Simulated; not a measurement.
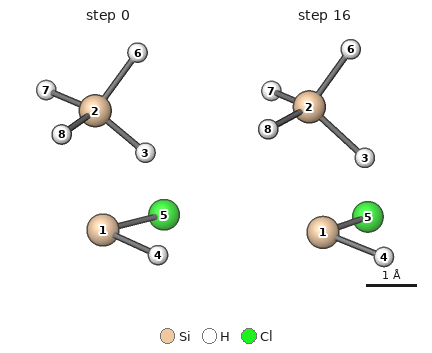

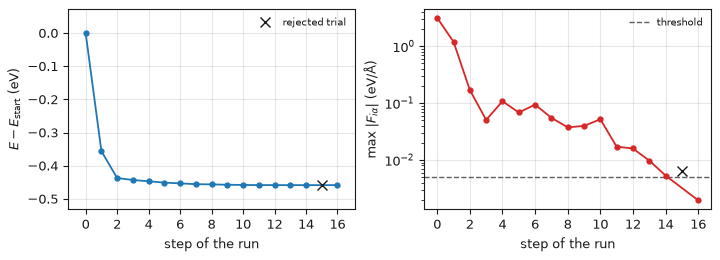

First and last geometry of a relaxation of Si2H5Cl (started from a transition state, displaced along its imaginary mode), with the history of the run. The picture is a ball-and-stick view, seen from a free direction.

Theory: RKS PBE0-D4/def2-TZVP.

The input:
```yaml
crystal:
  periodic: [false, false, false]
  atoms:
    - {symbol: Si, position_ang: [-1.472541, 0.700105, -0.185709]}
    - {symbol: Si, position_ang: [0.896775, -0.167397, 0.567377]}
    - {symbol: H, position_ang: [-0.000666, -0.570269, -0.355496]}
    - {symbol: H, position_ang: [-2.090949, -0.727235, -0.388158]}
    - {symbol: Cl, position_ang: [-1.163961, 1.175277, -2.238770]}
    - {symbol: H, position_ang: [2.004947, -1.016514, 0.073894]}
    - {symbol: H, position_ang: [1.421204, 1.225577, 0.642832]}
    - {symbol: H, position_ang: [0.405191, -0.619544, 1.883931]}
basis:
  gaussian: {orbitals: def2-TZVP}
hamiltonian: {xc: pbe0, dispersion: d4}
relax: {f_tol: 0.005, max_steps: 200}
```

Command:
```bash
dft run in.yaml --threads 2 --pin off --events-out ev --progress --plain --max-ram 4352MiB
```

Question: What do the curves and the structures tell?

Answer: It converged. The atom that moves furthest after the best rigid fit is Cl5 (0.26 Å). By element the largest moves are Cl 0.26 Å, H 0.24 Å, Si 0.14 Å. Among the contacts that change: Si2–H3 1.349 → 1.547 Å, Si1–Si2 2.633 → 2.737 Å, Si1–H3 1.952 → 1.875 Å, Si1–H4 1.569 → 1.521 Å. Among the angles between lasting bonds that change: H3–Si2–H7 123.2° → 112.7°, H3–Si2–H6 95.7° → 99.1°, H6–Si2–H7 106.8° → 110.1°. Over 15 accepted moves (16 points after the start) the energy falls by 0.458 eV. Largest force component: 3.2 eV/Å at the start, 0.0019 eV/Å at the end. The line search rejected the trial step at point 15 of the run, counted from 0. The run took 39 s on 2 threads of Intel Xeon Platinum 8488C, with other jobs on the host.
